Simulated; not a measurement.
# TiC/MoS2/TiC: conductance against the thickness of the layer, part 5 of 6

How fast does the current through TiC/MoS2/TiC fall with each added layer? Both electrodes are TiC rock salt(111); the barrier is MoS2 3R layers (two layers in the relaxed core). In the first transport cell, after relaxation, the nearest pair of electrode and barrier is Ti–S at 2.49 Å, along the normal, at the lower face and Ti–S at 2.49 Å, along the normal, at the upper one. All share a net of side 3.17 Å, which strains the lower electrode by +3.5 % and the barrier by +0.0 %, against typed lattice constants near PBE's. The first steps treat the bulk electrodes alone.

PBE+D3(BJ) DFT, plane waves, PAW files (the session's first sound run).

So far, transmission at the Fermi level (a spin, zone mean): step 4 (T(E) of the junction) 0.183; step 5 (conductance, atomic planes in the barrier 3, gap between the electrodes 8.16 Å) 0.0868; step 6 (conductance, 36 atoms) 0.103. Also channels of the lower lead: step 4 0.479; step 6 0.443.

**7. Conductance, atomic planes in the barrier 9, gap between the electrodes 20.02 Å**

Level of this step: PBE DFT, plane waves, PAW files; ballistic transmission by layer matching between semi-infinite leads.

System of this step: TiC/MoS2/TiC. The cell holds 39 atoms: 16 Ti, 14 C, 6 S and 3 Mo. Cell: a = 3.170 Å, b = 3.170 Å, c = 66.924 Å, α = 90.0°, β = 90.0°, γ = 120.0°. Regions: left electrode, 15 atoms (8 Ti and 7 C); barrier, 9 atoms (6 S and 3 Mo); right electrode, 15 atoms (8 Ti and 7 C). Vacuum lies along c.

Barrier layers are added or taken out in the middle, and the relaxed faces stay.

Contents of input.yaml:

```yaml
crystal:
  lattice:
    - [3.17, 0.0, 0.0]
    - [-1.585, 2.74530053, 0.0]
    - [0.0, 0.0, 66.9236429503]
  atoms:
    - { symbol: Ti, position: [0.33333333, 0.66666667, 0.1045968165] }
    - { symbol: C, position: [0.66666667, 0.33333333, 0.122607816] }
    - { symbol: Ti, position: [0.0, 0.0, 0.1406188156] }
    - { symbol: C, position: [0.33333333, 0.66666667, 0.1586298151] }
    - { symbol: Ti, position: [0.66666667, 0.33333333, 0.1766408146] }
    - { symbol: C, position: [0.0, 0.0, 0.1946518142] }
    - { symbol: Ti, position: [0.33333333, 0.66666667, 0.2126628137] }
    - { symbol: C, position: [0.66666667, 0.33333333, 0.2306738133] }
    - { symbol: Ti, position: [0.0, 0.0, 0.2486848128] }
    - { symbol: C, position: [0.33333333, 0.66666667, 0.2666958123] }
    - { symbol: Ti, position: [0.66666667, 0.33333333, 0.2847068119] }
    - { symbol: C, position: [0.0, 0.0, 0.3027178114] }
    - { symbol: Ti, position: [0.33333333, 0.66666667, 0.3207288109] }
    - { symbol: C, position: [0.66666667, 0.33333333, 0.3387398105] }
    - { symbol: Ti, position: [0.0, 0.0, 0.350411515] }
    - { symbol: S, position: [0.0, 0.0, 0.3876258194] }
    - { symbol: Mo, position: [0.66666667, 0.33333333, 0.4113351744] }
    - { symbol: S, position: [0.0, 0.0, 0.4346319854] }
    - { symbol: S, position: [0.66666667, 0.33333333, 0.4766959492] }
    - { symbol: Mo, position: [0.33333333, 0.66666667, 0.4999982327] }
    - { symbol: S, position: [0.66666667, 0.33333333, 0.5232950437] }
    - { symbol: S, position: [0.33333333, 0.66666667, 0.5653590075] }
    - { symbol: Mo, position: [0.0, 0.0, 0.588661291] }
    - { symbol: S, position: [0.33333333, 0.66666667, 0.6123285923] }
    - { symbol: Ti, position: [0.33333333, 0.66666667, 0.6495972129] }
    - { symbol: C, position: [0.66666667, 0.33333333, 0.6612601895] }
    - { symbol: Ti, position: [0.0, 0.0, 0.6792711891] }
    - { symbol: C, position: [0.33333333, 0.66666667, 0.6972821886] }
    - { symbol: Ti, position: [0.66666667, 0.33333333, 0.7152931881] }
    - { symbol: C, position: [0.0, 0.0, 0.7333041877] }
    - { symbol: Ti, position: [0.33333333, 0.66666667, 0.7513151872] }
    - { symbol: C, position: [0.66666667, 0.33333333, 0.7693261867] }
    - { symbol: Ti, position: [0.0, 0.0, 0.7873371863] }
    - { symbol: C, position: [0.33333333, 0.66666667, 0.8053481858] }
    - { symbol: Ti, position: [0.66666667, 0.33333333, 0.8233591854] }
    - { symbol: C, position: [0.0, 0.0, 0.8413701849] }
    - { symbol: Ti, position: [0.33333333, 0.66666667, 0.8593811844] }
    - { symbol: C, position: [0.66666667, 0.33333333, 0.877392184] }
    - { symbol: Ti, position: [0.0, 0.0, 0.8954031835] }
kpoints:
  mp_grid: { grid: [12, 12, 1] }
scf:
  occupations: { method: fermi_dirac, width: 0.1 }
  max_iter: 150
hamiltonian:
  xc: pbe
output:
  transmission:
    kmesh: [30, 30]
    e_range: [-0.26, 0.27]
    de: 0.0375
    leads: [[6, 8], [31, 33]]
```

On the command line:

```console
dft run input.yaml --threads 4 --pin off --max-ram 10240MiB --backend cpu --events-out ev --progress --plain --runs-dir out
```

Numbers of over 12 decimals in the logs are rounded to 6 here.

Output:

```text
[...]
Crystal: 39 atoms, lattice volume = 582.410 Å³
Basis set: ecut = 420 eV, 11359 PW (Γ)
Bands: 202, of which v1, the nominal top of the filled ones, is band 163 counted from 1 (162 counted from 0)
Symmetry: 6 space group operations
[...]
k-points: 19 of 144 (time reversal used)
[...]
channels       : 4.433333e-1 a spin
[...]
slowest decay  : 0.0179 /Å at (0.1333, 0.0333)
[...]
filled         : 39.2 meV under the level at which it is neutral
    channels       : 4.433333e-1 a spin
[...]
slowest decay  : 0.0179 /Å at (0.1333, 0.0333)
  junction   : crystal 0 to crystal 1, 16.72 to 50.21 Å
    transmission   : 1.045115e-2 a spin
[...]
resistance     : 1.1206e-1 Ω µm² beyond half of each lead's own
[key lines of the parts left out:]
SCF converged after 15 iterations
Free energy (F): -63815.565366 eV
Fermi energy:    10.548623 eV
```

Run time: 4.3 min. Hardware: 4 threads of Arm Neoverse V1, shared host; peak memory 3.4 GiB.

One spin. Table of transmission, zone mean by energy, zero at the Fermi level:

```csv
energy (eV),"transmission, zone mean"
-0.260,7.5e-6
-0.223,4.6e-6
-0.185,3.4e-4
-0.147,0.00352
-0.110,0.0106
-0.072,0.0135
-0.035,0.0104
0.003,0.0105
0.040,0.00879
0.077,0.00373
0.115,0.0104
0.152,0.00507
0.190,0.00195
0.228,0.00122
0.265,0.00134
```

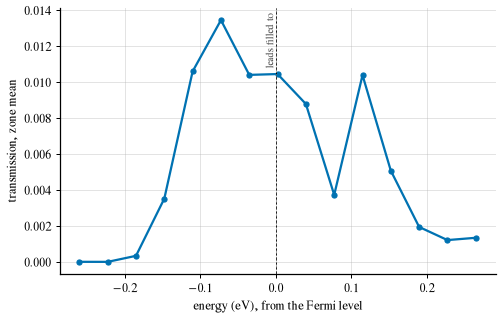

Transmission, zone mean, plotted against energy.

G = 8.7e12 S/m² (1/G = 0.115 Ω µm²), 0.10 times the step before of this kind. The largest error estimate is 43 %, from the mesh across the current. In the worse lead the potential repeats within 8.5 meV, which the program lets pass, though it still puts 32 % of error on the junction's conductance through them.

**8. The series together**

Times are for 4 threads of Arm Neoverse V1, shared host. The runs compared:

```csv
no.,gap between the electrodes (Å),junction conductance (S/m²),resistance-area product beyond the leads (Ω um²),time,memory (GiB)
1,8.16,7.75e13,0.01015,2.9 min,2.5
2,14.09,8.59e13,0.008882,3.8 min,2.9
3,20.02,8.71e12,0.1121,4.3 min,3.4
```

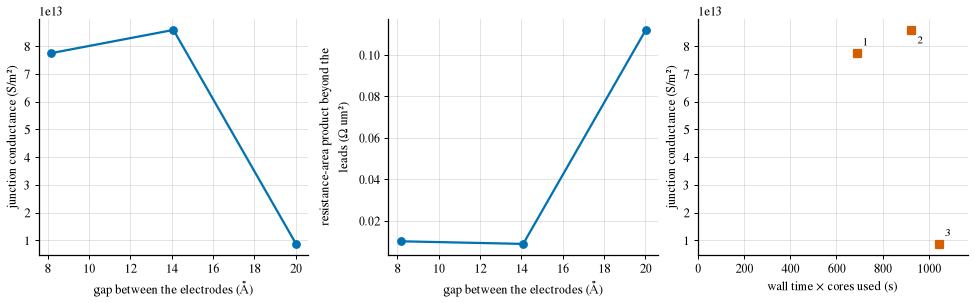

The series as plots; the last panel sets the first result against cost, with the runs numbered as in the table.

The runs together. The transmission, zone mean by energy, zero at the Fermi level:

```csv
energy (eV),8.16,14.09,20.02
-0.260,0.0158,2.3e-4,7.5e-6
-0.223,0.0285,2.1e-4,4.6e-6
-0.185,0.0336,0.0150,3.4e-4
-0.147,0.0451,0.0529,0.00352
-0.110,0.0346,0.0901,0.0106
-0.072,0.0378,0.118,0.0135
-0.035,0.0628,0.104,0.0104
0.003,0.0868,0.103,0.0105
0.040,0.113,0.0851,0.00879
0.077,0.142,0.0621,0.00373
0.115,0.200,0.0436,0.0104
0.152,0.251,0.0395,0.00507
0.190,0.257,0.0327,0.00195
0.228,0.232,0.0221,0.00122
0.265,0.227,0.0214,0.00134
```

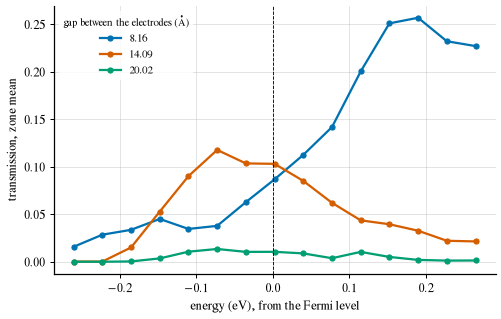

Transmission, zone mean, plotted against energy.

**9. Decay with thickness**

This step: Fit of the logarithm of the conductance against the barrier's thickness, from PBE DFT, plane waves, PAW files.

No new run: the logarithm is fitted against the thickness.

Numbers from this step:

```
decay constant of the conductance : 0.18 Å⁻¹
r.m.s. misfit of ln G             : 0.56
```

From the end points alone, β = ln(7.75e+13 / 8.71e+12) / 11.86 Å = 2.19 / 11.86 Å = 0.18 Å⁻¹. One end point carries an error estimate of 43 %; a factor of 1.4 on it would move β by 0.03 Å⁻¹.

**10. A repeat with changed settings, 36 atoms**

This step: PBE DFT, plane waves, PAW files; ballistic transmission by layer matching between semi-infinite leads; changed: scf.mixing.algorithm = "msr1", scf.mixing.beta = 0.7, scf.mixing.ndim = 4.

System of this step: TiC/MoS2/TiC. The cell holds 36 atoms: 16 Ti, 14 C, 4 S and 2 Mo. Its edges and angles: a = 3.170 Å, b = 3.170 Å, c = 60.990 Å, α = 90.0°, β = 90.0°, γ = 120.0°. Regions: left electrode, 15 atoms (8 Ti and 7 C); barrier, 6 atoms (4 S and 2 Mo); right electrode, 15 atoms (8 Ti and 7 C). Vacuum lies along c.

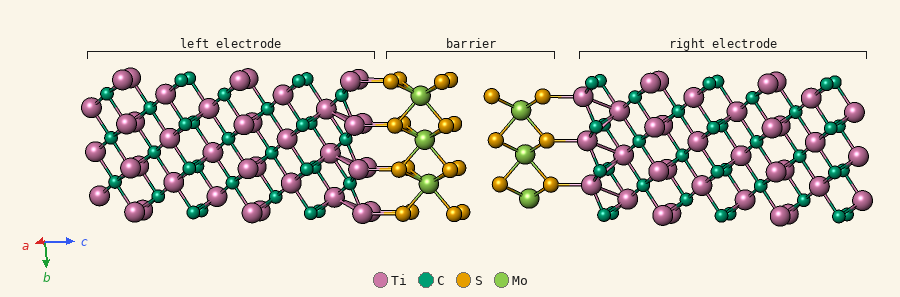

The cell of this step (titanium pink, carbon teal, sulfur orange, molybdenum green). Bonds to atoms that aren't drawn are left out. 1×3×1 cells are drawn. Some periodic images of atoms are drawn too.

This run repeats an earlier one, its twin (the spectrum run, 6 atomic planes between the electrodes), with three settings changed (scf.mixing.algorithm, scf.mixing.beta, scf.mixing.ndim; files written aside). It is meant to test whether the numerical route changes the result or only the time. Where the input is shown as a difference, that is against the step before, not the twin.

Contents of input.yaml:

```yaml
crystal:
  lattice:
    - [3.17, 0.0, 0.0]
    - [-1.585, 2.74530053, 0.0]
    - [0.0, 0.0, 60.9899880941]
  atoms:
    - { symbol: Ti, position: [0.33333333, 0.66666667, 0.114772936] }
    - { symbol: C, position: [0.66666667, 0.33333333, 0.1345362076] }
    - { symbol: Ti, position: [0.0, 0.0, 0.1542994793] }
    - { symbol: C, position: [0.33333333, 0.66666667, 0.1740627509] }
    - { symbol: Ti, position: [0.66666667, 0.33333333, 0.1938260226] }
    - { symbol: C, position: [0.0, 0.0, 0.2135892942] }
    - { symbol: Ti, position: [0.33333333, 0.66666667, 0.2333525659] }
    - { symbol: C, position: [0.66666667, 0.33333333, 0.2531158375] }
    - { symbol: Ti, position: [0.0, 0.0, 0.2728791092] }
    - { symbol: C, position: [0.33333333, 0.66666667, 0.2926423808] }
    - { symbol: Ti, position: [0.66666667, 0.33333333, 0.3124056524] }
    - { symbol: C, position: [0.0, 0.0, 0.3321689241] }
    - { symbol: Ti, position: [0.33333333, 0.66666667, 0.3519321957] }
    - { symbol: C, position: [0.66666667, 0.33333333, 0.3716954674] }
    - { symbol: Ti, position: [0.0, 0.0, 0.3845027003] }
    - { symbol: S, position: [0.0, 0.0, 0.4253375472] }
    - { symbol: Mo, position: [0.66666667, 0.33333333, 0.4513535615] }
    - { symbol: S, position: [0.0, 0.0, 0.476916896] }
    - { symbol: S, position: [0.66666667, 0.33333333, 0.5230732206] }
    - { symbol: Mo, position: [0.33333333, 0.66666667, 0.5486425599] }
    - { symbol: S, position: [0.66666667, 0.33333333, 0.5746124294] }
    - { symbol: Ti, position: [0.66666667, 0.33333333, 0.6155068767] }
    - { symbol: C, position: [0.0, 0.0, 0.6283045326] }
    - { symbol: Ti, position: [0.33333333, 0.66666667, 0.6480678043] }
    - { symbol: C, position: [0.66666667, 0.33333333, 0.6678310759] }
    - { symbol: Ti, position: [0.0, 0.0, 0.6875943476] }
    - { symbol: C, position: [0.33333333, 0.66666667, 0.7073576192] }
    - { symbol: Ti, position: [0.66666667, 0.33333333, 0.7271208908] }
    - { symbol: C, position: [0.0, 0.0, 0.7468841625] }
    - { symbol: Ti, position: [0.33333333, 0.66666667, 0.7666474341] }
    - { symbol: C, position: [0.66666667, 0.33333333, 0.7864107058] }
    - { symbol: Ti, position: [0.0, 0.0, 0.8061739774] }
    - { symbol: C, position: [0.33333333, 0.66666667, 0.8259372491] }
    - { symbol: Ti, position: [0.66666667, 0.33333333, 0.8457005207] }
    - { symbol: C, position: [0.0, 0.0, 0.8654637924] }
    - { symbol: Ti, position: [0.33333333, 0.66666667, 0.885227064] }
kpoints:
  mp_grid: { grid: [12, 12, 1] }
scf:
  occupations: { method: fermi_dirac, width: 0.1 }
  max_iter: 150
  mixing: { algorithm: msr1, beta: 0.7, ndim: 4 }
hamiltonian:
  xc: pbe
output:
  transmission:
    kmesh: [12, 12]
    e_range: [-2.5, 2.5]
    de: 0.1
    leads: [[6, 8], [28, 30]]
  dos: { projected: true, e_range: [-6, 5], de: 0.05 }
  write_potential: true
  write_density: true
  volumetric_format: npy
```

Output:

```text
[...]
Crystal: 36 atoms, lattice volume = 530.772 Å³
Basis set: ecut = 420 eV, 10343 PW (Γ)
Bands: 186, of which v1, the nominal top of the filled ones, is band 150 counted from 1 (149 counted from 0)
Symmetry: 6 space group operations
[...]
k-points: 19 of 144 (time reversal used)
[...]
SCF iter   1: F=—  HF=-57053.350029 eV  |F-HF|=—  |Δ(HF+E_count)|=         —  Δρ=1.16e-2  dr2=7.35e1  ethr=1.77e-3  ⟨swp⟩=6.8  Hψ=14307  notcnv=0
[...]
SCF iter  13: F=-57052.843102 eV  HF=-57052.843102 eV  |F-HF|=5.44e-8  |Δ(HF+E_count)|=  8.95e-10  Δρ=9.11e-7  dr2=5.70e-8  ethr=3.33e-11  ⟨swp⟩=7.5  Hψ=8259  notcnv=0
SCF 1 converged in 13 iterations: F = -57052.843102 eV  dr2 = 5.70e-8
[...]
transmission: 96 of 950 steps passed
transmission: 190 of 950 steps passed
[...]
transmission: 950 of 950 steps passed
[...]
SCF converged after 13 iterations
Free energy (F): -57052.843102 eV
[...]
Internal energy: -57052.242677 eV  (E = F + TS)
E sigma→0 (E₀):  -57052.542890 eV
Entropy (-TS):   -0.600425 eV (-16.678 meV/atom)
Fermi energy:    10.402888 eV
[...]
--- Band table (eV; the first three rows and the last of 19) ---
  k-point 0: bands = [... 146 lower, 10.7326, 10.7326, 10.7361, 10.7361, 10.9386, 10.9419, 11.0023, 11.0023, ... 32 higher]
  k-point 1: bands = [... 146 lower, 10.3608, 10.3753, 10.6112, 10.6340, 10.7011, 10.7047, 10.9271, 10.9369, ... 32 higher]
  k-point 2: bands = [... 146 lower, 10.1071, 10.1124, 10.2537, 10.2587, 10.5469, 10.5924, 10.7777, 10.8101, ... 32 higher]
  k-point 18: bands = [... 146 lower, 10.0487, 10.1365, 10.3195, 10.3199, 10.7263, 10.7416, 10.7421, 10.7641, ... 32 higher]
--- Transmission ---
  basis      : 85 plane waves across, 50 finite elements along
  points     : 19, standing for a mesh of 12 x 12
[...]
channels       : 4.791667e-1 a spin
[...]
slowest decay  : 0.0747 /Å at (0.0833, 0.0833)
[...]
channels       : 4.791667e-1 a spin
[...]
slowest decay  : 0.0744 /Å at (0.0833, 0.0833)
  junction   : crystal 0 to crystal 1, 16.57 to 44.27 Å
    transmission   : 1.827534e-1 a spin
[...]
```

Elapsed: 3.9 min, on 4 threads; peak memory 3.4 GiB.

This step gave:

```
free energy                                         : -57052.8431 eV
Fermi energy                                        : 10.40 eV
transmission at the Fermi level (a spin, zone mean) : 0.1828
channels of the lower lead                          : 0.4792
channels of the upper lead                          : 0.4792
potential step in the lower lead                    : 7 meV
potential step in the upper lead                    : 8.4 meV
```

One spin. The transmission, zone mean by energy, zero at the Fermi level:

```csv
energy (eV),"transmission, zone mean"
-2.50,0.0112
-2.10,0.0207
-1.70,6.8e-4
-1.30,2.2e-4
-1.00,4.2e-5
-0.60,4.0e-5
-0.20,8.0e-5
0.00,0.183
0.20,0.0218
0.60,0.129
0.70,0.154
1.00,0.109
1.30,0.129
1.60,0.213
1.70,0.161
1.80,0.221
2.10,0.182
2.50,0.139
```

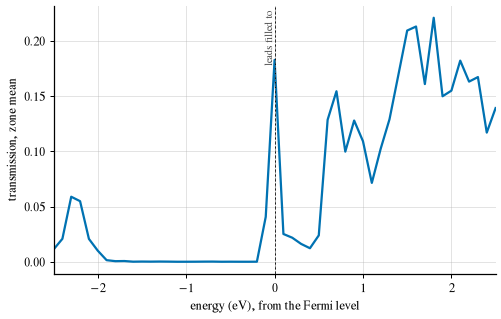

Transmission, zone mean, plotted against energy.

One spin. The open channels, zone mean by energy, zero at the Fermi level:

```csv
energy (eV),lower lead,upper lead
-2.500,1.79,1.79
-2.000,2.15,2.15
-1.500,1.46,1.46
-1.000,1.17,1.17
-0.500,0.667,0.667
0.000,0.479,0.479
0.500,0.736,0.736
1.000,1.10,1.10
1.500,1.37,1.37
2.000,1.72,1.72
2.500,1.78,1.78
```

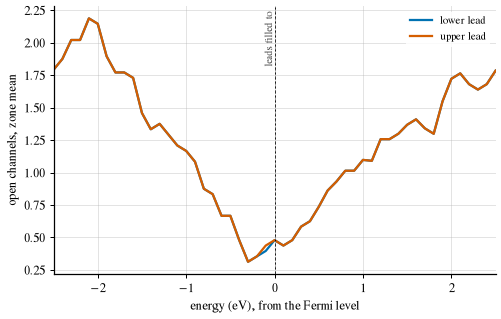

Open channels, zone mean against energy.

(Part 5 of 6 ends here.)

[Logs are printed without paths, hosts, clocks, repeated set-up lines and the standing remarks that a program may print on its own settings, such as how far it seeks lower states.]

[Hosts, paths, dates, database ids (printed as entryN), source tags and the programs' standing remarks are cut or masked in the printed files.]
